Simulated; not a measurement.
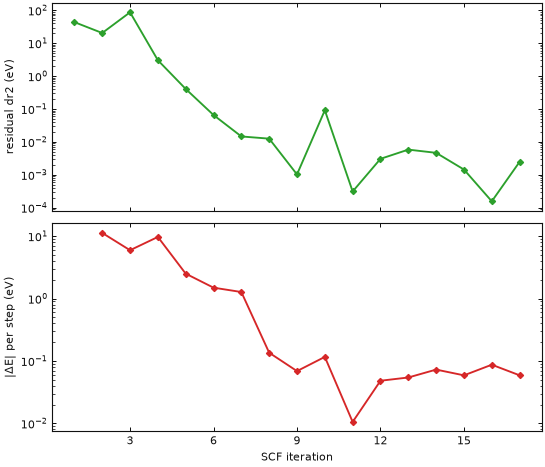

The plot shows the SCF iterations of a calculation: density residual dr2, step-to-step change of the Harris–Foulkes energy.

Program: an electronic-structure code.

```
crystal:
  lattice:
    - [14.12, 0.0, 0.0]
    - [0.0, 14.45, 0.0]
    - [0.0, 0.0, 10.71]
  atoms:
    - { symbol: Ho, position: [0.47004178, 0.50182491, 0.58018114], spin: 4.0, spin_axis: [0.0, 0.0, 1.0] }
    - { symbol: C, position: [0.6268017, 0.50147405, 0.50133333] }
    - { symbol: H, position: [0.63208782, 0.54880623, 0.42016807] }
    - { symbol: H, position: [0.68125637, 0.52515848, 0.56892624] }
    - { symbol: H, position: [0.64962819, 0.43237439, 0.46829412] }
    - { symbol: C, position: [0.39197309, 0.63465813, 0.50133333] }
    - { symbol: H, position: [0.34738102, 0.61546574, 0.42016807] }
    - { symbol: H, position: [0.34375496, 0.66889827, 0.56892624] }
    - { symbol: H, position: [0.44180099, 0.68852526, 0.46829412] }
    - { symbol: C, position: [0.39135127, 0.36934325, 0.50133333] }
    - { symbol: H, position: [0.43065652, 0.34120346, 0.42016807] }
    - { symbol: H, position: [0.38511473, 0.31141869, 0.56892624] }
    - { symbol: H, position: [0.31869688, 0.38457578, 0.46829412] }
basis:
  ecutwfc: 420
  ecutrho_ratio: 4
kpoints:
  mp_grid: { grid: [1, 1, 1] }
hamiltonian:
  xc: pbe
  hubbard: { sites: [{ species: Ho, l: f, u_eff: 5.0 }] }
scf:
  occupations: { method: gaussian, width: 0.01 }
output:
  forces: true
  eigenvalues: true
  populations: true
  hubbard: { sites: [{ species: Ho, l: f }] }
magnetization:
  noncollinear: true
  spin_orbit: true
```

Launched with:
```bash
dft run input.yaml --threads 2 --pin off --max-ram 5120MiB --backend cpu --events-out ev --progress --plain --runs-dir out
```

Q: How did this run end?

A: It was still iterating, at step 17, when the time limit ended it. The residual wanders between about 1.6 × 10⁻⁴ and 6 × 10⁻³ over the last 7 steps, with no lasting fall. The program keeps the magnetisation out of the quasi-Newton mixer until iteration 8 and then restarts the mixer with it.

Q: What is the residual at the start and at the end?

A: It starts near 40 and ends near 2 × 10⁻³ eV.

The run behind this (13 atoms in its input) was stopped at its time limit after 4.4 min of wall time on 2 threads of Arm Neoverse V1, with a peak memory of 3.4 GiB. The host was shared, so the time is rough. The program was a development build.
